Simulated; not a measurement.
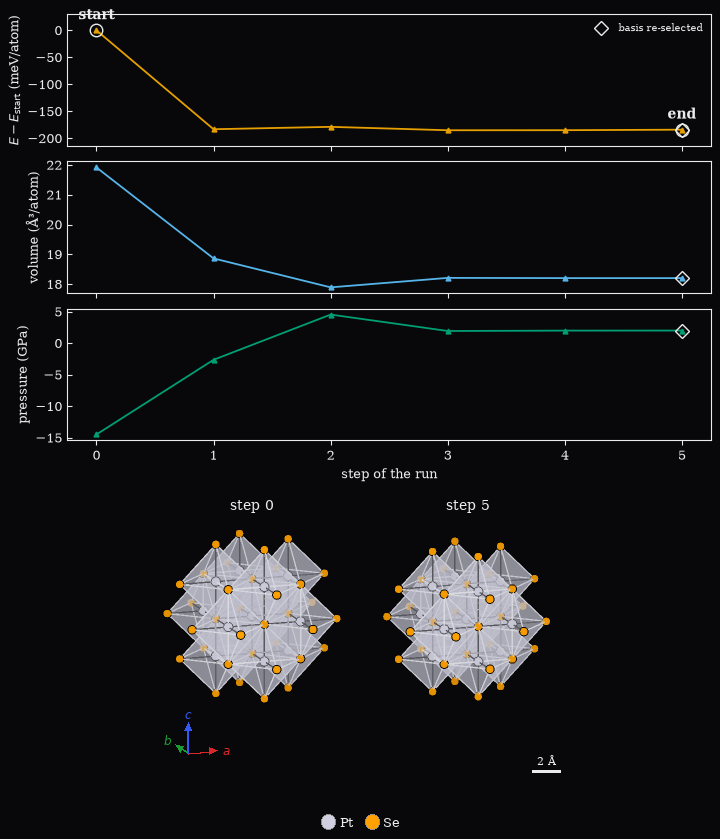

First and last geometry of a relaxation of crystalline PtSe (a generated structure, set up in Fm-3m), with the history of the run. Style: polyhedral. Shown: the conventional cell (4 times the calculation's cell), slightly off an axis. Lengths and directions refer to the drawn axes.

The run lets cell and atoms move.

The calculation used Kohn-Sham DFT of a periodic cell, PBE, built-in PAW.

The input:
```yaml
crystal:
  lattice:
    - [0.0, 2.79841113, 2.79841113]
    - [2.79841113, 0.0, 2.79841113]
    - [2.79841113, 2.79841113, 0.0]
  atoms:
    - { symbol: Pt, position: [0.5, 0.5, 0.5] }
    - { symbol: Se, position: [0.0, 0.0, 0.0] }
hamiltonian:
  xc: pbe
  pseudopotentials: { kind: paw }
kpoints:
  mp_grid: { grid: [8, 8, 8] }
scf:
  occupations: { method: fermi_dirac, width: 0.05 }
output:
  forces: true
  stress: true
  eigenvalues: true
relax:
  f_tol: 0.01
  max_steps: 40
  cell: { stress_tol: 0.05, p_target: 2.0 }
```

Run as
```bash
dft run input.yaml --threads 2 --pin off --max-ram 5632MiB --backend cpu --events-out ev --progress --plain --runs-dir out
```

Question: What do the curves and the structures tell?

Answer: It converged. No atom moves by more than 0.005 Å relative to the cell. Cell: a = b = c 5.597 → 5.261 Å (−6.0 %). Volume −16.9 %. Near-neighbour distances that change, for instance: Pt–Se 2.798 → 2.631 Å. The space group stays Fm-3m (No. 225). After 4 accepted moves (5 points after the start) the energy has fallen by 184 meV per atom. With the target pressure of 2 GPa, the enthalpy E + pV changes by −230 meV per atom. All forces vanish by symmetry, so only the cell relaxes. Pressure: −14.48 GPa at the start and 2.01 GPa at the end. At 1 point the geometry stayed and the basis and grid were re-selected for the new cell (energy shift of 1.0 meV per atom at most each time). The run took 7.1 s on 2 threads of Intel(R) Xeon(R) Platinum 8375C CPU @ 2.90GHz (Ice Lake), with other jobs on the host, peak memory 0.38 GiB.
